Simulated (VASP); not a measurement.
# Si in VASP: how settings move the PBE single point

The PBE single point of Si in the diamond structure, under +2.0 % biaxial strain in x and y, free along z is repeated with altered inputs. Which of them can be trusted?

The runs shown are made with VASP 6.6.1. PAW datasets, plane waves. Computed at 0 K without zero-point motion; spin polarisation is off.

## 1. The structure to begin with

The cell comes from an earlier relaxation with r2SCAN in another program, then strained, with the atoms relaxed again.

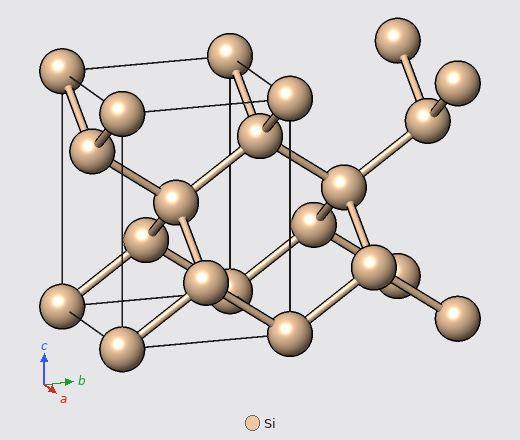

The cell seen slightly off an axis (silicon light orange). 1×2×1 conventional cells are drawn.

As a file:

```xyz
2
Lattice="0.0000 2.7766 2.6821 2.7766 0.0000 2.6821 2.7766 2.7766 0.0000" Properties=species:S:1:pos:R:3 pbc="T T T"
Si    0.0000    0.0000    0.0000
Si    1.3883    1.3883    1.3411
```

## 2. Baseline

Input file INCAR:

```
ENCUT = 520.000000
SIGMA = 0.020000
EDIFF = 1.00e-07
GGA = PE
PREC = Accurate
IBRION = -1
ISIF = 2
ISMEAR = -1
NBANDS = 11
NELM = 120
NSW = 0
LASPH = .TRUE.
LCHARG = .TRUE.
LELF = .TRUE.
LWAVE = .FALSE.
LREAL = .FALSE.
```

Input file KPOINTS:

```
KPOINTS created by Atomic Simulation Environment
0
Gamma
8 8 8
0 0 0
```

Input file POSCAR:

```
Si
 1.0000000000000000
     0.0000000000000000    2.7765612735000000    2.6821061821000001
     2.7765612735000000    0.0000000000000000    2.6821061821000001
     2.7765612735000000    2.7765612735000000    0.0000000000000000
 Si
   2
Cartesian
  0.0000000000000000  0.0000000000000000  0.0000000000000000
  1.3882806367499998  1.3882806367499998  1.3410530910500000
```

A file KPOINTS_OPT adds named points for the levels; it doesn't enter the self-consistent loop.

Potentials: the recommended PBE PAW datasets, 8 valence electrons.

Command:

```
> mpirun -np 1 vasp_std
```

The closing lines of the self-consistent loop in OSZICAR:

```text
DAV:  11    -0.108350928126E+02   -0.78973E-06   -0.20794E-06  1582   0.746E-03    0.304E-03
DAV:  12    -0.108350929522E+02   -0.13961E-06   -0.44106E-07  1497   0.414E-03    0.183E-03
DAV:  13    -0.108350929990E+02   -0.46842E-07   -0.40235E-09   937   0.441E-04
   1 F= -.10835093E+02 E0= -.10835093E+02  d E =-.856264E-06
```

Wall time 29 s (1 MPI rank of Intel Xeon Platinum 8488C, shared host); peak memory 0.18 GiB.

It gives: energy (σ→0) -10.8351 eV, pressure -1.02 GPa, gap on the mesh 0.31 eV.

## 3. Variant 1

Edit INCAR of step 2 so:

```diff
@@ -12,5 +12,5 @@
 LASPH = .TRUE.
-LCHARG = .TRUE.
-LELF = .TRUE.
+LCHARG = .FALSE.
 LWAVE = .FALSE.
 LREAL = .FALSE.
+ALGO = Fast
```

KPOINTS is that of step 2.

POSCAR is that of step 2.

Command:

```
> mpirun -np 1 vasp_std
```

Printed to the terminal (iteration lines stand in OSZICAR):

```text
POSCAR found type information on POSCAR Si
 POSCAR found :  1 types and       2 ions
 LDA part: xc-table for (Slater+PW92), standard interpolation
 POSCAR, INCAR and KPOINTS ok, starting setup
 FFT: planning ... GRIDC
 FFT: planning ... GRID_SOFT
 FFT: planning ... GRID
 WAVECAR not read
 entering main loop
```

OSZICAR:

```text
N       E                     dE             d eps       ncg     rms          rms(c)
DAV:   1     0.626050631047E+01    0.62605E+01   -0.32860E+03  1298   0.568E+02
DAV:   2    -0.104295945030E+02   -0.16690E+02   -0.15924E+02  1708   0.803E+01
DAV:   3    -0.109930216197E+02   -0.56343E+00   -0.56158E+00  1715   0.126E+01
DAV:   4    -0.109974346756E+02   -0.44131E-02   -0.44124E-02  1524   0.140E+00
DAV:   5    -0.109974786336E+02   -0.43958E-04   -0.43958E-04  1622   0.132E-01    0.468E+00
RMM:   6    -0.108857438494E+02    0.11173E+00   -0.35147E-02  1303   0.890E-01    0.284E+00
RMM:   7    -0.108334150990E+02    0.52329E-01   -0.80624E-02  1425   0.147E+00    0.171E-01
RMM:   8    -0.108348689197E+02   -0.14538E-02   -0.45724E-03  1398   0.443E-01    0.722E-02
RMM:   9    -0.108350399601E+02   -0.17104E-03   -0.65459E-04  1488   0.167E-01    0.767E-02
RMM:  10    -0.108350904395E+02   -0.50479E-04   -0.12926E-04  1452   0.789E-02    0.107E-02
RMM:  11    -0.108350928942E+02   -0.24546E-05   -0.28506E-05  1525   0.391E-02    0.139E-02
RMM:  12    -0.108350934567E+02   -0.56257E-06   -0.50756E-06  1561   0.171E-02    0.189E-02
RMM:  13    -0.108350928843E+02    0.57248E-06   -0.13533E-06  1500   0.833E-03    0.285E-02
RMM:  14    -0.108350929869E+02   -0.10268E-06   -0.22755E-07  1279   0.351E-03    0.368E-02
RMM:  15    -0.108350934453E+02   -0.45834E-06   -0.34876E-07  1419   0.329E-03    0.567E-02
RMM:  16    -0.108350934851E+02   -0.39793E-07   -0.30662E-08   828   0.122E-03
   1 F= -.10835093E+02 E0= -.10835093E+02  d E =-.844656E-06
```

OUTCAR, selected sections:

```text
k-points           NKPTS =     59   k-points in BZ     NKDIM =     59   number of bands    NBANDS=     11

   NELECT =       8.0000    total number of electrons

   dimension x,y,z NGX =    30 NGY =   30 NGZ =   30
   dimension x,y,z NGXF=    60 NGYF=   60 NGZF=   60

  energy-cutoff  :      520.00
  volume of cell :       41.35
      direct lattice vectors                 reciprocal lattice vectors
     0.000000000  2.776561274  2.682106182    -0.180078864  0.180078864  0.186420658
     2.776561274  0.000000000  2.682106182     0.180078864 -0.180078864  0.186420658
     2.776561274  2.776561274  0.000000000     0.180078864  0.180078864 -0.186420658

 k-points in reciprocal lattice and weights: KPOINTS created by Atomic Simulation Env
   0.00000000  0.00000000  0.00000000       0.002
   0.12500000  0.00000000  0.00000000       0.016
   0.25000000  0.00000000  0.00000000       0.016
   0.37500000  0.00000000  0.00000000       0.016
   0.50000000  0.00000000  0.00000000       0.008
   0.12500000  0.12500000  0.00000000       0.004
   0.25000000  0.12500000  0.00000000       0.016
   0.37500000  0.12500000  0.00000000       0.016
[... 51 more k-points ...]

 E-fermi :   5.8083

 k-point     1 :       0.0000    0.0000    0.0000
  band No.  band energies     occupation
      1      -6.2326      2.00000
      2       5.4297      2.00000
      3       5.4297      2.00000
      4       5.6606      1.99876
      5       7.9765      0.00000
      6       8.1065      0.00000
      7       8.1065      0.00000
      8       8.4964      0.00000
      9      12.9076      0.00000
     10      13.3401      0.00000
     11      13.4981      0.00000

 k-point     2 :       0.1250    0.0000    0.0000
  band No.  band energies     occupation
      1      -6.0339      2.00000
      2       3.9144      2.00000
      3       5.1364      2.00000
      4       5.3225      2.00000
      5       7.8943      0.00000
      6       8.4517      0.00000
      7       8.5058      0.00000
      8       9.9345      0.00000
      9      12.5072      0.00000
     10      12.9625      0.00000
     11      14.1122      0.00000

 k-point     3 :       0.2500    0.0000    0.0000
  band No.  band energies     occupation
      1      -5.4552      2.00000
      2       1.6399      2.00000
      3       4.6486      2.00000
      4       4.8896      2.00000
      5       7.4010      0.00000
      6       8.9443      0.00000
      7       9.0424      0.00000
      8      12.1385      0.00000
      9      12.6261      0.00000
     10      12.7693      0.00000
     11      14.4368      0.00000

 k-point     4 :       0.3750    0.0000    0.0000
  band No.  band energies     occupation
      1      -4.5903      2.00000
      2      -0.3253      2.00000
      3       4.3029      2.00000
      4       4.5931      2.00000
      5       7.0269      0.00000
      6       8.8471      0.00000
      7       9.1054      0.00000
      8      13.3286      0.00000
      9      13.8821      0.00000
     10      14.1182      0.00000
     11      14.9817      0.00000

[... the tables of k-points 5 to 59 left out ...]

  Total       -0.5262755     -0.5262755      0.2869926      0.0000000      0.0000000      0.0000000
  in kB      -20.3893443    -20.3893443     11.1188727      0.0000000      0.0000000      0.0000000
  external PRESSURE =      -9.8866053 kB  Pullay stress =       0.0000000 kB

 POSITION                                       TOTAL-FORCE (eV/Angst)
 -----------------------------------------------------------------------------------
      0.00000      0.00000      0.00000        -0.000000     -0.000000      0.000000
      1.38828      1.38828      1.34105         0.000000      0.000000     -0.000000
 -----------------------------------------------------------------------------------
    total drift:                               -0.000000     -0.000000     -0.000000

  FREE ENERGIE OF THE ION-ELECTRON SYSTEM (eV)
  ---------------------------------------------------
  free  energy   TOTEN  =       -10.8350934851 eV

  energy  without entropy=      -10.8350926404  energy(sigma->0) =      -10.83509306
```

Wall time 32 s (1 MPI rank of Intel Xeon Platinum 8488C, shared host); peak memory 0.16 GiB.

Changed: ALGO = Fast. The run ends normally. Against the reference the energy moves by less than 0.1 meV/atom. These tags change the road and not the goal, and the results agree.

## 4. Variant 2

Input file INCAR:

```
ENCUT = 520.000000
EDIFF = 1.00e-07
GGA = PE
PREC = Accurate
IBRION = -1
ISIF = 2
NBANDS = 11
NSW = 0
LASPH = .TRUE.
LCHARG = .FALSE.
LWAVE = .FALSE.
LREAL = .FALSE.
ISMEAR = -5
SIGMA = 0.01
NELM = 60
```

KPOINTS is that of step 2.

POSCAR is that of step 2.

Command:

```
> mpirun -np 1 vasp_std
```

Printed to the terminal (iteration lines stand in OSZICAR):

```text
POSCAR found type information on POSCAR Si
 POSCAR found :  1 types and       2 ions
 LDA part: xc-table for (Slater+PW92), standard interpolation
 POSCAR, INCAR and KPOINTS ok, starting setup
 FFT: planning ... GRIDC
 FFT: planning ... GRID_SOFT
 FFT: planning ... GRID
 WAVECAR not read
 entering main loop
```

OSZICAR:

```text
N       E                     dE             d eps       ncg     rms          rms(c)
DAV:   1     0.627186828186E+01    0.62719E+01   -0.32860E+03  1298   0.568E+02
DAV:   2    -0.104295945006E+02   -0.16701E+02   -0.16126E+02  1708   0.803E+01
DAV:   3    -0.109930216194E+02   -0.56343E+00   -0.56158E+00  1715   0.126E+01
DAV:   4    -0.109974346756E+02   -0.44131E-02   -0.44124E-02  1524   0.140E+00
DAV:   5    -0.109974786337E+02   -0.43958E-04   -0.43958E-04  1622   0.132E-01    0.468E+00
DAV:   6    -0.108858145155E+02    0.11166E+00   -0.61794E-02  1477   0.102E+00    0.284E+00
DAV:   7    -0.108335614424E+02    0.52253E-01   -0.12253E-01  1495   0.155E+00    0.159E-01
DAV:   8    -0.108348514625E+02   -0.12900E-02   -0.56047E-03  1484   0.401E-01    0.785E-02
DAV:   9    -0.108350684716E+02   -0.21701E-03   -0.21338E-04  1599   0.879E-02    0.571E-02
DAV:  10    -0.108350919230E+02   -0.23451E-04   -0.19942E-05  1557   0.259E-02    0.473E-03
DAV:  11    -0.108350927146E+02   -0.79155E-06   -0.20807E-06  1582   0.746E-03    0.304E-03
DAV:  12    -0.108350928543E+02   -0.13972E-06   -0.44088E-07  1497   0.414E-03    0.184E-03
DAV:  13    -0.108350929011E+02   -0.46846E-07   -0.40219E-09   937   0.440E-04
   1 F= -.10835093E+02 E0= -.10835093E+02  d E =0.000000E+00
```

OUTCAR, selected sections:

```text
k-points           NKPTS =     59   k-points in BZ     NKDIM =     59   number of bands    NBANDS=     11

   NELECT =       8.0000    total number of electrons

   dimension x,y,z NGX =    30 NGY =   30 NGZ =   30
   dimension x,y,z NGXF=    60 NGYF=   60 NGZF=   60

  energy-cutoff  :      520.00
  volume of cell :       41.35
      direct lattice vectors                 reciprocal lattice vectors
     0.000000000  2.776561274  2.682106182    -0.180078864  0.180078864  0.186420658
     2.776561274  0.000000000  2.682106182     0.180078864 -0.180078864  0.186420658
     2.776561274  2.776561274  0.000000000     0.180078864  0.180078864 -0.186420658

 k-points in reciprocal lattice and weights: KPOINTS created by Atomic Simulation Env
   0.00000000  0.00000000  0.00000000       0.002
   0.12500000  0.00000000  0.00000000       0.016
   0.25000000  0.00000000  0.00000000       0.016
   0.37500000  0.00000000  0.00000000       0.016
   0.50000000  0.00000000  0.00000000       0.008
   0.12500000  0.12500000  0.00000000       0.004
   0.25000000  0.12500000  0.00000000       0.016
   0.37500000  0.12500000  0.00000000       0.016
[... 51 more k-points ...]

 E-fermi :   5.6709

 k-point     1 :       0.0000    0.0000    0.0000
  band No.  band energies     occupation
      1      -6.2314      2.00000
      2       5.4312      2.00000
      3       5.4312      2.00000
      4       5.6620      2.00000
      5       7.9774      0.00000
      6       8.1074      0.00000
      7       8.1074      0.00000
      8       8.4981      0.00000
      9      12.9083      0.00000
     10      13.3413      0.00000
     11      13.4989      0.00000

 k-point     2 :       0.1250    0.0000    0.0000
  band No.  band energies     occupation
      1      -6.0328      2.00000
      2       3.9157      2.00000
      3       5.1378      2.00000
      4       5.3239      2.00000
      5       7.8954      0.00000
      6       8.4526      0.00000
      7       8.5067      0.00000
      8       9.9360      0.00000
      9      12.5079      0.00000
     10      12.9632      0.00000
     11      14.1133      0.00000

 k-point     3 :       0.2500    0.0000    0.0000
  band No.  band energies     occupation
      1      -5.4540      2.00000
      2       1.6411      2.00000
      3       4.6499      2.00000
      4       4.8909      2.00000
      5       7.4021      0.00000
      6       8.9451      0.00000
      7       9.0433      0.00000
      8      12.1399      0.00000
      9      12.6268      0.00000
     10      12.7700      0.00000
     11      14.4377      0.00000

 k-point     4 :       0.3750    0.0000    0.0000
  band No.  band energies     occupation
      1      -4.5890      2.00000
      2      -0.3241      2.00000
      3       4.3042      2.00000
      4       4.5945      2.00000
      5       7.0281      0.00000
      6       8.8479      0.00000
      7       9.1062      0.00000
      8      13.3294      0.00000
      9      13.8830      0.00000
     10      14.1191      0.00000
     11      14.9832      0.00000

[... the tables of k-points 5 to 59 left out ...]

  Total       -0.5341691     -0.5341691      0.2790358      0.0000000     -0.0000000      0.0000000
  in kB      -20.6951614    -20.6951614     10.8106052      0.0000000     -0.0000000      0.0000000
  external PRESSURE =     -10.1932392 kB  Pullay stress =       0.0000000 kB

 POSITION                                       TOTAL-FORCE (eV/Angst)
 -----------------------------------------------------------------------------------
      0.00000      0.00000      0.00000        -0.000000     -0.000000      0.000000
      1.38828      1.38828      1.34105         0.000000      0.000000      0.000000
 -----------------------------------------------------------------------------------
    total drift:                               -0.000000     -0.000000     -0.000000

  FREE ENERGIE OF THE ION-ELECTRON SYSTEM (eV)
  ---------------------------------------------------
  free  energy   TOTEN  =       -10.8350929011 eV

  energy  without entropy=      -10.8350929011  energy(sigma->0) =      -10.83509290
```

Wall time 27 s (1 MPI rank of Intel Xeon Platinum 8488C, shared host); peak memory 0.17 GiB.

Changed: ISMEAR = -5, SIGMA = 0.01, NELM = 60. VASP runs to the end. Against the reference the energy moves by less than 0.1 meV/atom.

## 5. Variant 3

Input file INCAR:

```
ENCUT = 520.000000
EDIFF = 1.00e-07
GGA = PE
PREC = Accurate
IBRION = -1
ISIF = 2
NBANDS = 11
NELM = 120
NSW = 0
LASPH = .TRUE.
LCHARG = .FALSE.
LWAVE = .FALSE.
LREAL = .FALSE.
ISMEAR = 2
SIGMA = 0.2
```

KPOINTS is that of step 2.

POSCAR is that of step 2.

Command:

```
> mpirun -np 1 vasp_std
```

Standard output, without the iteration lines:

```text
POSCAR found type information on POSCAR Si
 POSCAR found :  1 types and       2 ions
 LDA part: xc-table for (Slater+PW92), standard interpolation
 POSCAR, INCAR and KPOINTS ok, starting setup
 FFT: planning ... GRIDC
 FFT: planning ... GRID_SOFT
 FFT: planning ... GRID
 WAVECAR not read
 entering main loop
```

OSZICAR:

```text
N       E                     dE             d eps       ncg     rms          rms(c)
DAV:   1     0.626105683694E+01    0.62611E+01   -0.32860E+03  1298   0.568E+02
DAV:   2    -0.104294797773E+02   -0.16691E+02   -0.15924E+02  1708   0.803E+01
DAV:   3    -0.109930155985E+02   -0.56354E+00   -0.56195E+00  1715   0.126E+01
DAV:   4    -0.109974283333E+02   -0.44127E-02   -0.44121E-02  1524   0.140E+00
DAV:   5    -0.109974722891E+02   -0.43956E-04   -0.43956E-04  1622   0.132E-01    0.468E+00
DAV:   6    -0.108857932400E+02    0.11168E+00   -0.61789E-02  1477   0.102E+00    0.284E+00
DAV:   7    -0.108335241744E+02    0.52269E-01   -0.12256E-01  1495   0.155E+00    0.159E-01
DAV:   8    -0.108348145468E+02   -0.12904E-02   -0.56102E-03  1484   0.401E-01    0.785E-02
DAV:   9    -0.108350313061E+02   -0.21676E-03   -0.21277E-04  1599   0.880E-02    0.573E-02
DAV:  10    -0.108350549288E+02   -0.23623E-04   -0.20279E-05  1557   0.261E-02    0.481E-03
DAV:  11    -0.108350556934E+02   -0.76464E-06   -0.20582E-06  1582   0.744E-03    0.304E-03
DAV:  12    -0.108350558360E+02   -0.14253E-06   -0.44498E-07  1497   0.415E-03    0.182E-03
DAV:  13    -0.108350558826E+02   -0.46681E-07   -0.40516E-09   940   0.441E-04
   1 F= -.10835056E+02 E0= -.10835051E+02  d E =-.188405E-04
```

OUTCAR, selected sections:

```text
k-points           NKPTS =     59   k-points in BZ     NKDIM =     59   number of bands    NBANDS=     11

   NELECT =       8.0000    total number of electrons

   dimension x,y,z NGX =    30 NGY =   30 NGZ =   30
   dimension x,y,z NGXF=    60 NGYF=   60 NGZF=   60

  energy-cutoff  :      520.00
  volume of cell :       41.35
      direct lattice vectors                 reciprocal lattice vectors
     0.000000000  2.776561274  2.682106182    -0.180078864  0.180078864  0.186420658
     2.776561274  0.000000000  2.682106182     0.180078864 -0.180078864  0.186420658
     2.776561274  2.776561274  0.000000000     0.180078864  0.180078864 -0.186420658

 k-points in reciprocal lattice and weights: KPOINTS created by Atomic Simulation Env
   0.00000000  0.00000000  0.00000000       0.002
   0.12500000  0.00000000  0.00000000       0.016
   0.25000000  0.00000000  0.00000000       0.016
   0.37500000  0.00000000  0.00000000       0.016
   0.50000000  0.00000000  0.00000000       0.008
   0.12500000  0.12500000  0.00000000       0.004
   0.25000000  0.12500000  0.00000000       0.016
   0.37500000  0.12500000  0.00000000       0.016
[... 51 more k-points ...]

 E-fermi :   5.8370

 k-point     1 :       0.0000    0.0000    0.0000
  band No.  band energies     occupation
      1      -6.2314      2.00000
      2       5.4312      1.99013
      3       5.4312      1.99013
      4       5.6621      2.09786
      5       7.9774      0.00000
      6       8.1074      0.00000
      7       8.1074      0.00000
      8       8.4981      0.00000
      9      12.9083      0.00000
     10      13.3413      0.00000
     11      13.4989      0.00000

 k-point     2 :       0.1250    0.0000    0.0000
  band No.  band energies     occupation
      1      -6.0327      2.00000
      2       3.9158      2.00000
      3       5.1378      1.99996
      4       5.3240      1.99662
      5       7.8955      0.00000
      6       8.4526      0.00000
      7       8.5067      0.00000
      8       9.9361      0.00000
      9      12.5080      0.00000
     10      12.9632      0.00000
     11      14.1134      0.00000

 k-point     3 :       0.2500    0.0000    0.0000
  band No.  band energies     occupation
      1      -5.4539      2.00000
      2       1.6411      2.00000
      3       4.6500      2.00000
      4       4.8910      2.00000
      5       7.4022      0.00000
      6       8.9451      0.00000
      7       9.0434      0.00000
      8      12.1400      0.00000
      9      12.6268      0.00000
     10      12.7701      0.00000
     11      14.4377      0.00000

 k-point     4 :       0.3750    0.0000    0.0000
  band No.  band energies     occupation
      1      -4.5890      2.00000
      2      -0.3241      2.00000
      3       4.3043      2.00000
      4       4.5945      2.00000
      5       7.0282      0.00000
      6       8.8479      0.00000
      7       9.1062      0.00000
      8      13.3295      0.00000
      9      13.8831      0.00000
     10      14.1191      0.00000
     11      14.9832      0.00000

[... the tables of k-points 5 to 59 left out ...]

  Total       -0.5348590     -0.5348590      0.2810758      0.0000000      0.0000000      0.0000000
  in kB      -20.7218923    -20.7218923     10.8896408      0.0000000      0.0000000      0.0000000
  external PRESSURE =     -10.1847146 kB  Pullay stress =       0.0000000 kB

 POSITION                                       TOTAL-FORCE (eV/Angst)
 -----------------------------------------------------------------------------------
      0.00000      0.00000      0.00000        -0.000000      0.000000      0.000000
      1.38828      1.38828      1.34105         0.000000     -0.000000      0.000000
 -----------------------------------------------------------------------------------
    total drift:                               -0.000000     -0.000000     -0.000000

  FREE ENERGIE OF THE ION-ELECTRON SYSTEM (eV)
  ---------------------------------------------------
  free  energy   TOTEN  =       -10.8350558826 eV

  energy  without entropy=      -10.8350370422  energy(sigma->0) =      -10.83505117
```

Run time: 32 s. Hardware: 1 MPI rank of Intel Xeon Platinum 8488C, shared host; peak memory 0.17 GiB.

Changed: ISMEAR = 2, SIGMA = 0.2. The run ends normally. Against the reference the energy moves by less than 0.1 meV/atom. Methfessel–Paxton smearing doesn't suit an insulator: it can give occupations over two and under zero at the band edges, with a Fermi level inside a band.

(Continued in part 2 of 2.)
